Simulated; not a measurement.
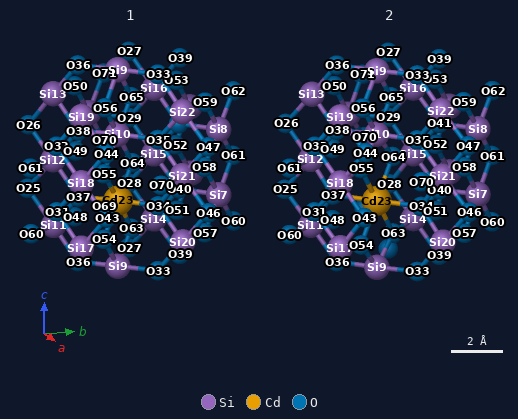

Two geometries of a defect cell of composition Si$_{22}$CdO$_{48}$, drawn at one scale. One is the start of a relaxation, the other its converged end. The picture is a ball-and-stick view of the atoms within 5.0 Å of the atom that moves most (axes of the cell of the calculation (origin shifted)), seen slightly off an axis.

Theory: DFT, PBEsol, PAW, plane waves. Set-up: plane-wave cutoff 420 eV; k-point mesh 1 × 1 × 1; mesh shifted by (0.25, 0.25, 0.25); collinear spin; atoms relaxed in a fixed cell; force threshold 0.03 eV/Å; at most 80 steps.

Which of the two is the end point?

Answer. Structure 2 is the relaxed one. The energy falls by 6.430 eV per cell of the calculation in 7 geometry steps. Largest force component: 7.5 eV/Å at the start, 0.011 eV/Å at the end. The largest move is that of an O atom, 0.25 Å roughly along [0 1 3]. By element the largest moves are O 0.25 Å, Si 0.09 Å, Cd 0.03 Å. The cell stays as it was. Near-neighbour distances that change, for instance: Cd–O 1.747 → 2.002 Å, Cd–O 1.783 → 2.003 Å, Cd–O 1.814 → 2.027 Å, Cd–O 1.806 → 2.003 Å. Among the angles between lasting bonds that change: Si–O–Si 129.6° → 145.0°, O–Si–O 80.2° → 94.4°, Si–O–Si 130.9° → 144.9°. The program noted that the starting moments weren't kept. The run may lie on a higher electronic state than the lowest, so the end point isn't shown to be the ground-state structure.

Limits of the set-up: the periodic images lie only 8.0 Å apart, so the values are limited by the cell's size.

Cost: the PBEsol relaxation behind this (71 atoms in its input) took 13 s of wall time on one NVIDIA GB200 GPU, with 8 threads of Arm Neoverse V2. Launch command: `dft run in.yaml --threads 8 --pin off --max-ram 118750MiB --runs-dir r --events-out ev --progress --plain --backend cuda --devices 0, --max-vram 170GiB`. The host was shared, and the program was a development build.
